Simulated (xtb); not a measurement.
**Geometry relaxation, with input and output: C3H9PSi (part 1 of 5)**

C3H9PSi, computed with GFN1-xTB (xtb 6.7.1).

The geometry comes from this level: GFN2-xTB.

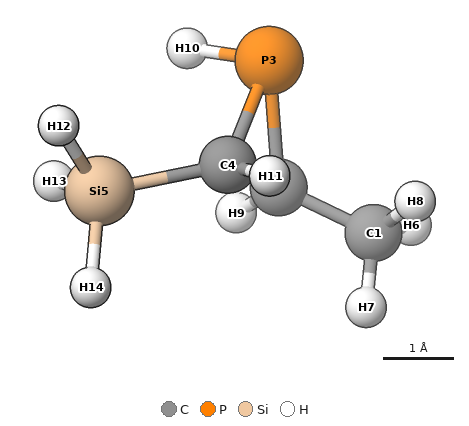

Figure 1. The structure as given in the input (ball-and-stick view, seen at a tilt; atoms are numbered from 1 in the order of the input).

### The input (mol.xyz)
```
14

C      1.80569     0.96018    -0.57888
C      0.33802     0.72284    -0.32493
P     -0.39872     1.31665     1.26890
C     -0.07543    -0.38544     0.60126
Si    -1.48445    -1.56084     0.16147
H      1.97093     1.95366    -0.99197
H      2.18732     0.22468    -1.28783
H      2.37258     0.87375     0.34682
H     -0.28389     0.87138    -1.20304
H     -1.70411     1.42162     0.76458
H      0.76209    -0.84899     1.11964
H     -2.09468    -2.06831     1.38981
H     -2.47368    -0.82630    -0.63195
H     -0.92166    -2.65488    -0.63386
```

Run on 1 thread of Intel Xeon (Granite Rapids), 64 GiB of memory available, shared host.

Launch command:
```bash
xtb mol.xyz --uhf 0 --gfn 1 --ohess vtight | tee xtb.out
```

### Output
```
* xtb version 6.7.1
   ID    Z sym.   atoms
    1    6 C      1, 2, 4
    2   15 P      3
    3   14 Si     5
    4    1 H      6-14

           -------------------------------------------------
          |                Calculation Setup                |
           -------------------------------------------------

          program call               : xtb mol.xyz --uhf 0 --gfn 1 --ohess vtight
          coordinate file            : mol.xyz
          omp threads                :                     1

           -------------------------------------------------
          |                 G F N 1 - x T B                 |
           -------------------------------------------------

      * Hamiltonian:
        H0-scaling (s, p, d)           1.850000    2.250000    2.000000
        zeta-weighting                 0.000000
      * Dispersion:
        s8                             2.400000
        a1                             0.630000
        a2                             5.000000
        s9                             0.000000
      * Repulsion:
        kExp                           1.500000
        rExp                           1.000000
      * Coulomb:
        alpha                          2.000000
        third order                    atomic
        anisotropic                    false
      * Halogen bond correction:
        rad-scale                      1.300000
        damping                        0.440000

          ...................................................
          :                      SETUP                      :
          :.................................................:
          :  # basis functions                  50          :
          :  # atomic orbitals                  48          :
          :  # shells                           30          :
          :  # electrons                        30          :
          :  # halogen bonds                     0          :
          :  max. iterations                   250          :
          :  Hamiltonian                  GFN1-xTB          :
          :  restarted?                      false          :
          :  GBSA solvation                  false          :
          :  PC potential                    false          :
          :  electronic temp.          300.0000000     K    :
          :  accuracy                    1.0000000          :
          :  -> integral cutoff          0.2500000E+02      :
          :  -> integral neglect         0.1000000E-07      :
          :  -> SCF convergence          0.1000000E-05 Eh   :
          :  -> wf. convergence          0.2000000E-04 e    :
          :  Broyden damping             0.4000000          :
          :  net charge                          0          :
          :  unpaired electrons                  0          :
          ...................................................

 iter      E             dE          RMSdq      gap      omega  full diag
   1    -15.7807370 -0.157807E+02  0.717E+00    4.90       0.0  T
   2    -15.8051375 -0.244006E-01  0.418E+00    4.87       1.0  T
   3    -15.6385782  0.166559E+00  0.289E+00    4.90       1.0  T
   4    -15.8269418 -0.188364E+00  0.352E-01    5.02       1.0  T
   5    -15.8281293 -0.118748E-02  0.742E-02    4.98       1.0  T
   6    -15.8282754 -0.146096E-03  0.947E-03    5.00       2.8  T
   7    -15.8282761 -0.769354E-06  0.269E-03    5.00       9.9  T
   8    -15.8282761 -0.603652E-08  0.127E-03    5.00      21.0  T
   9    -15.8282761 -0.131277E-07  0.444E-04    5.00      60.2  T
  10    -15.8282762 -0.297778E-08  0.818E-05    5.00     326.9  T
  11    -15.8282762 -0.514362E-10  0.305E-05    5.00     877.5  T

   *** convergence criteria satisfied after 11 iterations ***

         #    Occupation            Energy/Eh            Energy/eV
      -------------------------------------------------------------
         1        2.0000           -0.7518784             -20.4597
       ...           ...                  ...                  ...
         9        2.0000           -0.4965359             -13.5114
        10        2.0000           -0.4746743             -12.9165
        11        2.0000           -0.4720347             -12.8447
        12        2.0000           -0.4653672             -12.6633
        13        2.0000           -0.4453017             -12.1173
        14        2.0000           -0.4318466             -11.7511
        15        2.0000           -0.4126886             -11.2298 (HOMO)
        16                         -0.2290425              -6.2326 (LUMO)
        17                         -0.2054742              -5.5912
        18                         -0.1854994              -5.0477
        19                         -0.1753407              -4.7713
        20                         -0.1715473              -4.6680
       ...                                ...                  ...
        48                          1.4024206              38.1618
      -------------------------------------------------------------
                  HL-Gap            0.1836461 Eh            4.9973 eV
             Fermi-level           -0.3208655 Eh           -8.7312 eV

 SCC (total)                   0 d,  0 h,  0 min,  0.013 sec
 SCC setup                      ...        0 min,  0.000 sec (  0.857%)
 Dispersion                     ...        0 min,  0.000 sec (  0.559%)
 classical contributions        ...        0 min,  0.000 sec (  0.190%)
 integral evaluation            ...        0 min,  0.003 sec ( 24.045%)
 iterations                     ...        0 min,  0.004 sec ( 28.144%)
 molecular gradient             ...        0 min,  0.006 sec ( 45.116%)
 printout                       ...        0 min,  0.000 sec (  1.021%)

         :::::::::::::::::::::::::::::::::::::::::::::::::::::
         ::                     SUMMARY                     ::
         :::::::::::::::::::::::::::::::::::::::::::::::::::::
         :: total energy             -15.655866116682 Eh    ::
         :: gradient norm              0.030038672950 Eh/a0 ::
         :: HOMO-LUMO gap              4.997265747024 eV    ::
         ::.................................................::
         :: SCC energy               -15.828276152944 Eh    ::
         :: -> electrostatic           0.003717682313 Eh    ::
         :: repulsion energy           0.178201840327 Eh    ::
         :: dispersion energy         -0.005791804064 Eh    ::
         :: halogen bond corr.         0.000000000000 Eh    ::
         :: add. restraining           0.000000000000 Eh    ::
         :: total charge              -0.000000000000 e     ::
         :::::::::::::::::::::::::::::::::::::::::::::::::::::

      -----------------------------------------------------------
     |                   =====================                   |
     |                        A N C O P T                        |
     |                   =====================                   |
     |               Approximate Normal Coordinate               |
     |                Rational Function Optimizer                |
      -----------------------------------------------------------
      -----------------------------------------------------------
     |                   =====================                   |
     |                        A N C O P T                        |
     |                   =====================                   |
     |               Approximate Normal Coordinate               |
     |                Rational Function Optimizer                |
      -----------------------------------------------------------

          ...................................................
          :                      SETUP                      :
          :.................................................:
          :   optimization level         verytight          :
          :   max. optcycles                   280          :
          :   ANC micro-cycles                  20          :
          :   degrees of freedom                36          :
          :.................................................:
          :   RF solver                   davidson          :
          :   write xtbopt.log                true          :
          :   linear?                        false          :
          :   energy convergence         0.1000000E-06 Eh   :
          :   grad. convergence          0.2000000E-03 Eh/α :
          :   maxmium RF displ.          1.0000000          :
          :   Hlow (freq-cutoff)         0.1000000E-01      :
          :   Hmax (freq-cutoff)         5.0000000          :
          :   S6 in model hess.         20.0000000          :
          ...................................................

generating ANC from exact Hessian ...
Using Lindh-Hessian (1995)
 Shifting diagonal of input Hessian by    8.6530558716719705E-003
 Lowest  eigenvalues of input Hessian
    0.000000    0.000000    0.000000    0.000000    0.000000    0.000000
    0.010000    0.011344    0.013673    0.016515    0.017938    0.021525
    0.024334    0.025060    0.027311    0.033248    0.036254    0.041678
 Highest eigenvalues
    0.927945    1.013217    1.122788    1.125510    1.268309    1.473646

........................................................................
.............................. CYCLE    1 ..............................
........................................................................

 iter      E             dE          RMSdq      gap      omega  full diag
   1    -15.8282762 -0.158283E+02  0.715E-06    5.00       0.0  T
   2    -15.8282762  0.289546E-12  0.741E-06    5.00    3607.6  T
   3    -15.8282762 -0.150280E-11  0.117E-06    5.00   22770.7  T
     SCC iter.                  ...        0 min,  0.001 sec
     gradient                   ...        0 min,  0.006 sec
 * total energy  :   -15.6558661 Eh     change       -0.5357492E-11 Eh
   gradient norm :     0.0300385 Eh/α   predicted     0.0000000E+00 (-100.00%)
   displ. norm   :     0.1562468 α      lambda       -0.1971851E-02
   maximum displ.:     0.0940909 α      in ANC's #7, #13, #8, ...

........................................................................
.............................. CYCLE    2 ..............................
........................................................................

 iter      E             dE          RMSdq      gap      omega  full diag
   1    -15.8271331 -0.158271E+02  0.734E-02    5.01       0.0  T
   2    -15.8271309  0.221786E-05  0.452E-02    4.99       1.0  T
   3    -15.8271723 -0.414244E-04  0.351E-02    5.01       1.0  T
   4    -15.8271869 -0.145436E-04  0.935E-03    5.00       2.9  T
   5    -15.8271878 -0.927951E-06  0.186E-03    5.00      14.4  T
   6    -15.8271878 -0.339253E-07  0.448E-04    5.00      59.6  T
   7    -15.8271878 -0.923789E-09  0.725E-05    5.00     368.7  T
   8    -15.8271878 -0.131219E-10  0.105E-05    5.00    2533.3  T
     SCC iter.                  ...        0 min,  0.002 sec
     gradient                   ...        0 min,  0.005 sec
 * total energy  :   -15.6571186 Eh     change       -0.1252480E-02 Eh
   gradient norm :     0.0149612 Eh/α   predicted    -0.1009998E-02 ( -19.36%)
   displ. norm   :     0.0783084 α      lambda       -0.5427671E-03
   maximum displ.:     0.0420676 α      in ANC's #2, #7, #4, ...

........................................................................
.............................. CYCLE    3 ..............................
........................................................................

 iter      E             dE          RMSdq      gap      omega  full diag
   1    -15.8265816 -0.158266E+02  0.420E-02    5.02       0.0  T
   2    -15.8265774  0.416019E-05  0.282E-02    5.01       1.0  T
   3    -15.8265956 -0.181963E-04  0.188E-02    5.02       1.4  T
   4    -15.8265993 -0.367957E-05  0.295E-03    5.02       9.1  T
   5    -15.8265994 -0.462587E-07  0.610E-04    5.02      43.8  T
   6    -15.8265994 -0.430106E-09  0.115E-04    5.02     233.4  T
   7    -15.8265994 -0.782823E-10  0.383E-05    5.02     697.5  T
     SCC iter.                  ...        0 min,  0.002 sec
     gradient                   ...        0 min,  0.005 sec
 * total energy  :   -15.6574221 Eh     change       -0.3035169E-03 Eh
   gradient norm :     0.0035446 Eh/α   predicted    -0.2730485E-03 ( -10.04%)
   displ. norm   :     0.0365328 α      lambda       -0.4231003E-04
   maximum displ.:     0.0296805 α      in ANC's #2, #6, #10, ...

........................................................................
.............................. CYCLE    4 ..............................
........................................................................

 iter      E             dE          RMSdq      gap      omega  full diag
   1    -15.8269051 -0.158269E+02  0.618E-03    5.02       0.0  T
   2    -15.8269052 -0.136448E-06  0.489E-03    5.02       5.5  T
   3    -15.8269058 -0.546256E-06  0.206E-03    5.02      13.0  T
   4    -15.8269058 -0.450153E-07  0.714E-04    5.02      37.4  T
   5    -15.8269058 -0.201331E-09  0.173E-04    5.02     154.4  T
   6    -15.8269058 -0.316831E-10  0.133E-05    5.02    2016.1  T
     SCC iter.                  ...        0 min,  0.001 sec
     gradient                   ...        0 min,  0.005 sec
 * total energy  :   -15.6574507 Eh     change       -0.2863356E-04 Eh
   gradient norm :     0.0014355 Eh/α   predicted    -0.2118483E-04 ( -26.01%)
   displ. norm   :     0.0644685 α      lambda       -0.1939450E-04
   maximum displ.:     0.0574828 α      in ANC's #2, #4, #3, ...

........................................................................
.............................. CYCLE    5 ..............................
........................................................................
```

Timing: the xtb run behind this (14 atoms in its input) needed 1.2 s on one thread of Intel Xeon 6975P-C (Granite Rapids). The machine was shared, so the time is rough.
